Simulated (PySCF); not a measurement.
## Run report: C8H12, spin–spin coupling calculation

The run: spin–spin coupling calculation of C8H12. Method and program: PBE0/6-31G* indirect spin-spin coupling, non-relativistic, gas phase (PySCF 2.14.0).

The geometry comes from this level: GFN2-xTB. It belongs to a series of runs on one base structure; here: PBE0/6-31G*; guess sap; damp 0.3. Figures and captions count atoms from 1; the log counts them from 0 in places.

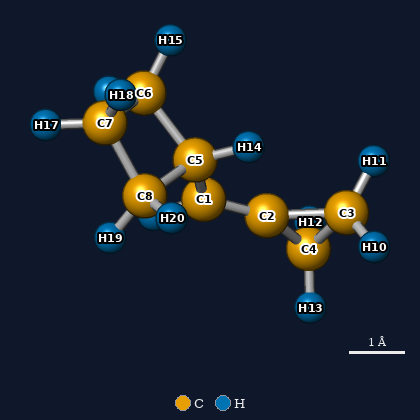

**Figure 1.** The structure (ball-and-stick view, seen at a tilt; atoms are numbered from 1 in the order of the input). Bond lengths as drawn: C–C 1.31 to 1.54 Å and C–H 1.08 to 1.09 Å.

### Summary

- outcome: converged
- total energy: −311.597793 hartree
- HOMO: −6.63 eV
- LUMO: 0.78 eV
- dipole moment: 0.20 D
- hardware: 1 CPU thread, shared host
- wall time: 34 s
- peak memory: 0.84 GiB

### Remarks

Settings chosen away from the usual ones: PBE0/6-31G*; guess sap; damp 0.3.

### The input
```
{"job": {"kind": "j", "xc": "PBE0", "basis": "6-31G*", "scf": {"guess": "sap", "damp": 0.3}}, "charge": 0, "multiplicity": 1}
C     -0.545340    -0.306536    -0.458977
C     -1.757865    -0.092149    -0.009733
C     -2.618704     0.455484     1.041075
C     -3.205974    -0.222211    -0.182815
C      0.694600     0.113144     0.255482
C      1.771513    -0.975220     0.462141
C      2.835115    -0.017915    -0.092698
C      1.720220     0.924030    -0.567499
H     -0.397229    -0.815871    -1.404054
H     -2.715371     1.528766     1.129643
H     -2.676688    -0.059385     1.990273
H     -3.657964    -1.197048    -0.062192
H     -3.700580     0.391430    -0.923159
H      0.431550     0.612591     1.188988
H      1.912883    -1.311954     1.486799
H      1.608804    -1.843165    -0.174164
H      3.480351    -0.422052    -0.870128
H      3.456145     0.420419     0.685789
H      1.535534     0.856686    -1.638017
H      1.823852     1.971636    -0.293729
```

The first line tells a small driver script what to run in PySCF; the rest is the geometry in Å.

Run as:
```bash
OMP_NUM_THREADS=1 python <driver script> task.json out
```

### The program's output
```
damping 0.30 in the first 6 cycles
final grid: 154128 points
cycle   1  E = -299.2117679016  dE =  8.594e+00  |g| = 5.304e+00  |ddm| = 3.940e+01
cycle   2  E = -258.4379570234  dE =  4.077e+01  |g| = 1.099e+01  |ddm| = 4.208e+01
cycle   3  E = -122.9695546951  dE =  1.355e+02  |g| = 1.531e+01  |ddm| = 5.768e+01
cycle   4  E = -179.2858667441  dE = -5.632e+01  |g| = 1.387e+01  |ddm| = 5.886e+01
cycle   5  E = -172.9496339266  dE =  6.336e+00  |g| = 1.313e+01  |ddm| = 4.414e+01
cycle   6  E = 23.5534393895  dE =  1.965e+02  |g| = 1.832e+01  |ddm| = 4.696e+01
cycle   7  E = 120.2177857274  dE =  9.666e+01  |g| = 1.870e+01  |ddm| = 5.351e+01
cycle   8  E = -220.9114330656  dE = -3.411e+02  |g| = 1.153e+01  |ddm| = 1.231e+02
cycle   9  E = -207.1326693815  dE =  1.378e+01  |g| = 1.139e+01  |ddm| = 1.369e+02
cycle  10  E = -283.4475601792  dE = -7.631e+01  |g| = 6.860e+00  |ddm| = 7.173e+01
cycle  11  E = -259.4868260127  dE =  2.396e+01  |g| = 9.528e+00  |ddm| = 4.448e+01
cycle  12  E = -310.8284284558  dE = -5.134e+01  |g| = 1.616e+00  |ddm| = 3.585e+01
cycle  13  E = -311.0478215566  dE = -2.194e-01  |g| = 1.365e+00  |ddm| = 2.443e+00
cycle  14  E = -311.5488561574  dE = -5.010e-01  |g| = 3.965e-01  |ddm| = 1.601e+00
cycle  15  E = -311.5879644426  dE = -3.911e-02  |g| = 1.878e-01  |ddm| = 6.247e-01
cycle  16  E = -311.5958415766  dE = -7.877e-03  |g| = 8.564e-02  |ddm| = 2.373e-01
cycle  17  E = -311.5977388735  dE = -1.897e-03  |g| = 1.431e-02  |ddm| = 9.674e-02
cycle  18  E = -311.5977883363  dE = -4.946e-05  |g| = 4.340e-03  |ddm| = 2.288e-02
cycle  19  E = -311.5977924272  dE = -4.091e-06  |g| = 1.742e-03  |ddm| = 6.631e-03
cycle  20  E = -311.5977931720  dE = -7.448e-07  |g| = 2.606e-04  |ddm| = 1.878e-03
cycle  21  E = -311.5977931849  dE = -1.294e-08  |g| = 1.504e-04  |ddm| = 6.167e-04
cycle  22  E = -311.5977931907  dE = -5.753e-09  |g| = 5.074e-05  |ddm| = 2.414e-04
cycle  23  E = -311.5977931914  dE = -6.768e-10  |g| = 6.177e-06  |ddm| = 6.424e-05
converged SCF energy = -311.5977931914

Indirect spin-spin couplings (Hz)
  i      j    bonds     total        FC       PSO       DSO        SD
  0 C    1 C    1    117.501   124.545    -7.295     0.251         -
  0 C    2 C    2     -1.473    -1.096    -0.299    -0.077         -
  0 C    3 C    2     -2.228    -1.830    -0.319    -0.079         -
  0 C    4 C    1     62.583    63.576    -1.266     0.274         -
  0 C    5 C    2     -4.154    -3.997    -0.188     0.031         -
  0 C    6 C    3      4.704     4.706     0.044    -0.046         -
  0 C    7 C    2     -4.184    -4.027    -0.188     0.031         -
  0 C    8 H    1    161.154   160.063     0.033     1.058         -
  0 C    9 H    3      5.577     5.780     0.074    -0.277         -
  0 C   10 H    3      5.573     5.776     0.074    -0.277         -
  0 C   11 H    3      5.683     5.880     0.077    -0.273         -
  0 C   12 H    3      5.662     5.859     0.077    -0.274         -
  0 C   13 H    2     -3.392    -3.147    -0.233    -0.012         -
  0 C   14 H    3      2.369     2.463     0.101    -0.195         -
  0 C   15 H    3      6.097     6.015    -0.170     0.251         -
  0 C   16 H    4      0.830     0.919     0.103    -0.192         -
  0 C   17 H    4     -0.625    -0.510     0.213    -0.328         -
  0 C   18 H    3      6.102     6.020    -0.170     0.252         -
  0 C   19 H    3      2.362     2.455     0.101    -0.195         -
  1 C    2 C    1     34.971    35.986    -1.239     0.223         -
  1 C    3 C    1     34.662    35.697    -1.253     0.219         -
  1 C    4 C    2     -1.193    -1.015    -0.202     0.024         -
  1 C    5 C    3      6.571     6.617    -0.018    -0.028         -
  1 C    6 C    4     -0.241    -0.280     0.093    -0.055         -
  1 C    7 C    3      6.566     6.611    -0.018    -0.028         -
  1 C    8 H    2     -3.401    -1.899    -1.219    -0.283         -
  1 C    9 H    2     -7.409    -7.307     0.139    -0.242         -
  1 C   10 H    2     -7.404    -7.301     0.140    -0.243         -
  1 C   11 H    2     -7.487    -7.374     0.138    -0.252         -
  1 C   12 H    2     -7.465    -7.351     0.140    -0.254         -
  1 C   13 H    3      4.836     5.008    -0.410     0.238         -
  1 C   15 H    4     -0.375    -0.330     0.040    -0.086         -
  1 C   18 H    4     -0.373    -0.328     0.040    -0.085         -
  2 C    3 C    1     20.564    20.132     0.265     0.167         -
  2 C    4 C    3      2.332     2.395    -0.073     0.009         -
  2 C    5 C    4     -0.879    -0.871     0.017    -0.025         -
  2 C    7 C    4     -0.882    -0.874     0.017    -0.025         -
  2 C    8 H    3      7.533     7.872     0.129    -0.468         -
  2 C    9 H    1    168.815   167.279     0.668     0.867         -
  2 C   10 H    1    168.856   167.321     0.667     0.867         -
  2 C   11 H    2     -2.417    -2.501     0.438    -0.354         -
  2 C   12 H    2     -2.419    -2.502     0.438    -0.355         -
  3 C    4 C    3      3.741     3.866    -0.070    -0.055         -
  3 C    5 C    4     -0.880    -0.861     0.023    -0.041         -
  3 C    6 C    5      0.175     0.185     0.039    -0.049         -
  3 C    7 C    4     -0.886    -0.867     0.023    -0.041         -
  3 C    8 H    3      3.530     3.662     0.016    -0.147         -
  3 C    9 H    2     -2.441    -2.524     0.436    -0.352         -
  3 C   10 H    2     -2.438    -2.521     0.435    -0.352         -
  3 C   11 H    1    169.078   167.551     0.679     0.849         -
  3 C   12 H    1    169.207   167.683     0.676     0.848         -
  3 C   13 H    4     -0.290    -0.181     0.095    -0.203         -
  4 C    5 C    1     45.852    44.784     0.820     0.247         -
  4 C    6 C    2     -6.468    -6.419    -0.103     0.054         -
  4 C    7 C    1     45.816    44.749     0.820     0.247         -
  4 C    8 H    2      3.473     3.639    -0.081    -0.085         -
  4 C    9 H    4     -1.450    -1.418    -0.036     0.005         -
  4 C   10 H    4     -1.445    -1.413    -0.036     0.004         -
  4 C   11 H    4     -1.682    -1.581     0.099    -0.200         -
  4 C   12 H    4     -1.673    -1.572     0.099    -0.200         -
  4 C   13 H    1    149.813   148.250     0.341     1.222         -
  4 C   14 H    2     -3.474    -3.633     0.265    -0.105         -
  4 C   15 H    2     -3.656    -3.916     0.311    -0.051         -
  4 C   16 H    3      7.200     7.436     0.170    -0.406         -
  4 C   17 H    3      0.959     1.063     0.093    -0.197         -
  4 C   18 H    2     -3.662    -3.922     0.311    -0.051         -
  4 C   19 H    2     -3.468    -3.628     0.265    -0.105         -
  5 C    6 C    1     42.948    41.854     0.886     0.208         -
  5 C    7 C    2     -9.010    -8.991    -0.059     0.040         -
  5 C    8 H    3      2.751     2.704    -0.009     0.056         -
  5 C    9 H    5      2.026     2.078     0.101    -0.153         -
  5 C   10 H    5      1.902     1.914     0.023    -0.034         -
  5 C   11 H    5      2.450     2.485     0.067    -0.102         -
  5 C   12 H    5      2.101     2.165     0.126    -0.189         -
  5 C   13 H    2     -3.555    -3.750     0.273    -0.078         -
  5 C   14 H    1    147.999   146.557     0.526     0.916         -
  5 C   15 H    1    150.895   149.375     0.561     0.960         -
  5 C   16 H    2     -3.735    -3.863     0.340    -0.213         -
  5 C   17 H    2     -4.057    -4.216     0.328    -0.170         -
  5 C   18 H    3      1.104     1.219     0.126    -0.241         -
  5 C   19 H    3      6.905     7.121     0.238    -0.454         -
  6 C    7 C    1     42.961    41.867     0.885     0.208         -
  6 C    8 H    4     -0.292    -0.283     0.099    -0.108         -
  6 C   11 H    6     -0.171    -0.120     0.118    -0.169         -
  6 C   12 H    6     -0.170    -0.119     0.118    -0.169         -
  6 C   13 H    3      1.190     1.259     0.143    -0.211         -
  6 C   14 H    2     -3.823    -3.954     0.353    -0.222         -
  6 C   15 H    2     -3.978    -4.154     0.336    -0.161         -
  6 C   16 H    1    147.786   146.305     0.603     0.878         -
  6 C   17 H    1    148.542   147.001     0.648     0.893         -
  6 C   18 H    2     -3.980    -4.155     0.336    -0.161         -
  6 C   19 H    2     -3.819    -3.950     0.353    -0.222         -
  7 C    8 H    3      2.756     2.709    -0.008     0.055         -
  7 C    9 H    5      1.917     1.928     0.022    -0.034         -
  7 C   10 H    5      2.033     2.084     0.101    -0.153         -
  7 C   11 H    5      2.119     2.183     0.126    -0.189         -
  7 C   12 H    5      2.456     2.491     0.066    -0.102         -
  7 C   13 H    2     -3.565    -3.760     0.273    -0.078         -
  7 C   14 H    3      6.900     7.116     0.238    -0.454         -
  7 C   15 H    3      1.106     1.221     0.127    -0.242         -
  7 C   16 H    2     -3.731    -3.859     0.340    -0.213         -
  7 C   17 H    2     -4.048    -4.207     0.329    -0.170         -
  7 C   18 H    1    150.889   149.369     0.560     0.960         -
  7 C   19 H    1    148.003   146.562     0.525     0.916         -
  8 H    9 H    4     -3.886    -3.178     0.875    -1.584         -
  8 H   10 H    4     -3.881    -3.173     0.875    -1.583         -
  8 H   11 H    4     -2.922    -2.602     0.195    -0.514         -
  8 H   12 H    4     -2.914    -2.593     0.197    -0.518         -
  8 H   13 H    3      8.071     9.178     1.528    -2.635         -
  8 H   14 H    4     -0.698    -0.193     0.764    -1.270         -
  8 H   15 H    4      0.193    -0.347    -0.997     1.538         -
  8 H   16 H    5     -0.210    -0.131     0.091    -0.170         -
  8 H   17 H    5     -0.218     0.275     0.876    -1.369         -
  8 H   18 H    4      0.191    -0.350    -0.998     1.539         -
  8 H   19 H    4     -0.702    -0.196     0.764    -1.271         -
  9 H   10 H    2    -13.432   -12.294     1.704    -2.842         -
  9 H   11 H    3      3.332     4.396     1.681    -2.745         -
  9 H   12 H    3      8.416     8.700     0.133    -0.417         -
  9 H   13 H    5      0.371     0.156    -0.554     0.769         -
  9 H   15 H    6     -0.394    -0.074     0.503    -0.822         -
  9 H   16 H    7     -0.285    -0.029     0.446    -0.702         -
  9 H   17 H    7     -0.159    -0.007     0.255    -0.407         -
  9 H   18 H    6     -0.293    -0.130     0.180    -0.343         -
 10 H   11 H    3      8.430     8.713     0.130    -0.412         -
 10 H   12 H    3      3.300     4.364     1.678    -2.742         -
 10 H   13 H    5      0.368     0.154    -0.553     0.767         -
 10 H   15 H    6     -0.293    -0.130     0.181    -0.344         -
 10 H   16 H    7     -0.285    -0.029     0.446    -0.703         -
 10 H   17 H    7     -0.159    -0.007     0.256    -0.408         -
 10 H   18 H    6     -0.392    -0.073     0.503    -0.822         -
 11 H   12 H    2    -13.406   -12.245     1.749    -2.910         -
 11 H   13 H    5     -0.158     0.186     0.501    -0.846         -
 11 H   14 H    6     -0.206    -0.038     0.213    -0.381         -
 11 H   15 H    6     -0.268    -0.183     0.070    -0.154         -
 11 H   16 H    7     -0.261    -0.042     0.366    -0.585         -
 11 H   17 H    7     -0.254    -0.003     0.434    -0.685         -
 11 H   18 H    6     -0.376    -0.138     0.371    -0.609         -
 11 H   19 H    6     -0.250     0.059     0.499    -0.808         -
 12 H   13 H    5     -0.158     0.187     0.502    -0.846         -
 12 H   14 H    6     -0.251     0.059     0.499    -0.808         -
 12 H   15 H    6     -0.376    -0.138     0.371    -0.609         -
 12 H   16 H    7     -0.260    -0.042     0.366    -0.584         -
 12 H   17 H    7     -0.254    -0.003     0.434    -0.685         -
 12 H   18 H    6     -0.267    -0.183     0.069    -0.153         -
 12 H   19 H    6     -0.206    -0.038     0.212    -0.380         -
 13 H   14 H    3      8.549     8.539    -0.339     0.349         -
 13 H   15 H    3      6.865     7.811     1.375    -2.322         -
 13 H   16 H    4     -1.967    -1.119     1.322    -2.170         -
 13 H   17 H    4     -0.377    -0.202     0.035    -0.210         -
 13 H   18 H    3      6.867     7.814     1.375    -2.321         -
 13 H   19 H    3      8.555     8.544    -0.340     0.350         -
 14 H   15 H    2    -15.589   -14.655     1.227    -2.161         -
 14 H   16 H    3      2.064     2.930     1.093    -1.958         -
 14 H   17 H    3      9.366     9.478    -0.160     0.048         -
 14 H   18 H    4     -1.843    -0.953     1.369    -2.258         -
 14 H   19 H    4      1.780     2.433     0.947    -1.600         -
 15 H   16 H    3      9.497     9.587    -0.197     0.108         -
 15 H   17 H    3      7.780     8.820     1.427    -2.466         -
 15 H   18 H    4     -0.432    -0.213     0.093    -0.311         -
 15 H   19 H    4     -1.842    -0.952     1.369    -2.258         -
 16 H   17 H    2    -15.453   -14.459     1.337    -2.331         -
 16 H   18 H    3      9.493     9.582    -0.198     0.108         -
 16 H   19 H    3      2.060     2.926     1.093    -1.958         -
 17 H   18 H    3      7.788     8.828     1.427    -2.467         -
 17 H   19 H    3      9.350     9.463    -0.158     0.045         -
 18 H   19 H    2    -15.587   -14.653     1.227    -2.161         -
```

Hardware used: one thread of Arm Neoverse V1. The machine was shared with other jobs.
